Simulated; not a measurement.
Geometry relaxation of HO

- system: HO, multiplicity 2
- method: B3LYP/def2-SVP, UKS

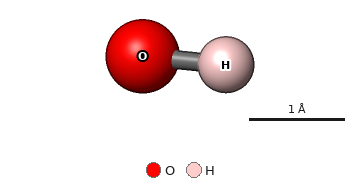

*The structure as given in the input (ball-and-stick view, seen at a tilt).*

Bond lengths as drawn: H–O 0.96 Å.

Input file
```yaml
crystal:
  periodic: [false, false, false]
  atoms:
    - {symbol: O, position_ang: [-1.152400, 0.516000, -0.496900]}
    - {symbol: H, position_ang: [-1.672300, -0.281800, -0.622300]}
basis:
  gaussian:
    orbitals: def2-SVP
magnetization:
  spin_polarized: true
  initial_magnetization: 1
hamiltonian:
  xc: {name: B3LYP}
relax: {}
```

Hardware: 1 thread of Arm Neoverse V2, 128 GiB of memory available, shared host.

Launch command:
```bash
dft run in.yaml --threads 1 --pin off --max-ram 3480MiB --events-out events.jsonl --progress --plain --runs-dir runs
```

The program's output
```
The last accepted step is kept in runs//last_step.txt (removed where the run ends without a failure and the disk answers)
Functional definition: B3LYP
  name "B3LYP"
  parameter a0 = 0.2
  parameter ax = 0.72
  parameter ac = 0.81
  exchange = (1 - a0 - ax)*slater_x + ax*b88_x + a0*exact_x
  correlation = (1 - ac)*vwn_rpa_c + ac*lyp_c
191 factors; integrals over basis functions are off by at most 2.9e-4 eV
mean field evaluation 1: about -2057.9283 eV, gradient 1.7e1 eV
mean field evaluation 2: about -2057.6908 eV, gradient 1.9e1 eV
mean field evaluation 4: about -2059.0063 eV, gradient 4.4e-2 eV
mean field evaluation 8: about -2059.0053 eV, gradient 3.1e-4 eV
mean field -2059.00530463 eV, -75.6670493011 hartree, gradient 6.5e-5 eV, S^2 0.751766; 0 other end points of the search recorded, 0 dependent functions left out
the calculation of the forces begins
reference -2059.00539690 eV, -75.6670526920 hartree; 5, 4 occupied and 14, 15 virtual orbitals, 191 factors
relax step   1: F+E_penalty+E_count = -2059.00530463 eV  Δ(F+E_penalty+E_count) = +0.000e0 eV  max|allowed force component| = 8.582e-1 eV/Å  Δτ_max = 0.0000 Å  (22 SCF iters, accepted)
these checks for a lower state are left out or cut short: starts, cluster_reference, orbital_swaps, neighbouring_geometries, increment
191 factors; integrals over basis functions are off by at most 3.1e-4 eV
mean field evaluation 16: about -2059.0150 eV, gradient 1.7e-5 eV
mean field -2059.01496556 eV, -75.6674043337 hartree, gradient 1.7e-5 eV, S^2 0.751820; 0 other end points of the search recorded, 0 dependent functions left out
the calculation of the forces begins
reference -2059.01505892 eV, -75.6674077648 hartree; 5, 4 occupied and 14, 15 virtual orbitals, 191 factors
relax step   2: F+E_penalty+E_count = -2059.01496556 eV  Δ(F+E_penalty+E_count) = -9.661e-3 eV  max|allowed force component| = 2.091e-1 eV/Å  Δτ_max = 0.0076 Å  (23 SCF iters, accepted)
these checks for a lower state are left out or cut short: starts, cluster_reference, orbital_swaps, neighbouring_geometries, increment
191 factors; integrals over basis functions are off by at most 3.2e-4 eV
mean field -2059.01562114 eV, -75.6674284261 hartree, gradient 1.0e-5 eV, S^2 0.751839; 0 other end points of the search recorded, 0 dependent functions left out
the calculation of the forces begins
reference -2059.01571493 eV, -75.6674318728 hartree; 5, 4 occupied and 14, 15 virtual orbitals, 191 factors
relax step   3: F+E_penalty+E_count = -2059.01562114 eV  Δ(F+E_penalty+E_count) = -6.556e-4 eV  max|allowed force component| = 9.910e-3 eV/Å  Δτ_max = 0.0025 Å  (23 SCF iters, accepted)
191 factors; integrals over basis functions are off by at most 3.2e-4 eV
mean field evaluation 32: about -2059.0156 eV, gradient 1.5e-3 eV
```

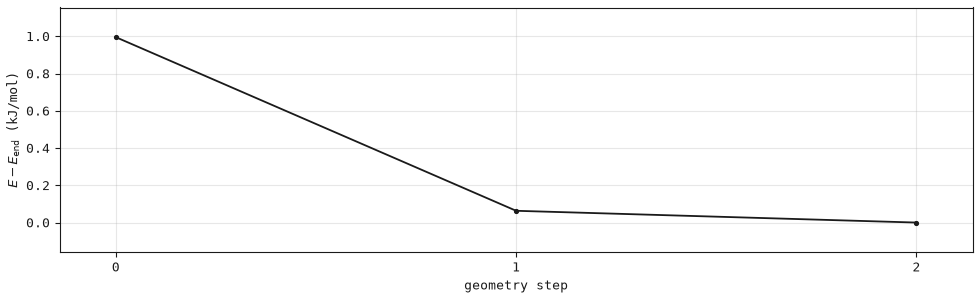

*Progress of the relaxation, step by step (the first geometry is step 0 here and step 1 in the log).*

The largest moves after the best rigid fit, 0.010 Å, are those of O1 and H2. By element the largest moves are H 0.010 Å, O 0.010 Å. Among the contacts that change: O1–H2 0.960 → 0.981 Å. Over 2 geometry steps the energy falls by 1.00 kJ/mol. The largest force component goes from 0.86 to 0.0099 eV/Å. (Atoms are counted from 1 in the order of the input.)

```
mean field -2059.01562114 eV, -75.6674284261 hartree, gradient 1.0e-5 eV, S^2 0.751839; 1 other end points of the search recorded, 0 dependent functions left out
the calculation of the forces begins
reference -2059.01571493 eV, -75.6674318728 hartree; 5, 4 occupied and 14, 15 virtual orbitals, 191 factors
Total energy: -2059.01571493 eV, -75.6674318728 hartree
Atom 0 at    -1.146933     0.524389    -0.495581 Å, force     0.006458     0.009910     0.001558 eV/Å
Atom 1 at    -1.677767    -0.290189    -0.623619 Å, force    -0.006458    -0.009910    -0.001558 eV/Å
Dipole moment:    -0.193688    -0.297219    -0.046718 e Å
```

Trajectory as extended XYZ (Å, eV, eV/Å), 3 frames, from step=1 to step=3
```
2
Properties=species:S:1:pos:R:3:forces:R:3 step=1 energy=-2059.00531
O    -1.1524    0.5160   -0.4969    0.5593   0.8582   0.1349
H    -1.6723   -0.2818   -0.6223   -0.5593  -0.8582  -0.1349
2
Properties=species:S:1:pos:R:3:forces:R:3 step=2 energy=-2059.01497
O    -1.1483    0.5223   -0.4959    0.1362   0.2091   0.0329
H    -1.6764   -0.2881   -0.6233   -0.1362  -0.2091  -0.0329
2
Properties=species:S:1:pos:R:3:forces:R:3 step=3 energy=-2059.01562
O    -1.1469    0.5244   -0.4956    0.0065   0.0099   0.0016
H    -1.6778   -0.2902   -0.6236   -0.0065  -0.0099  -0.0016
```

Key numbers

```json
{"quantity": "outcome", "value": "converged"}
{"quantity": "total energy", "value": "−75.667432 hartree"}
{"quantity": "basis functions", "value": "19"}
{"quantity": "largest force", "value": "0.012 eV/Å"}
{"quantity": "⟨S²⟩", "value": "0.752"}
{"quantity": "SCF solution under orbital rotations", "value": "stable"}
{"quantity": "dipole moment", "value": "1.72 D"}
{"quantity": "wall time", "value": "0.94 s"}
{"quantity": "peak memory", "value": "0.083 GiB"}
```
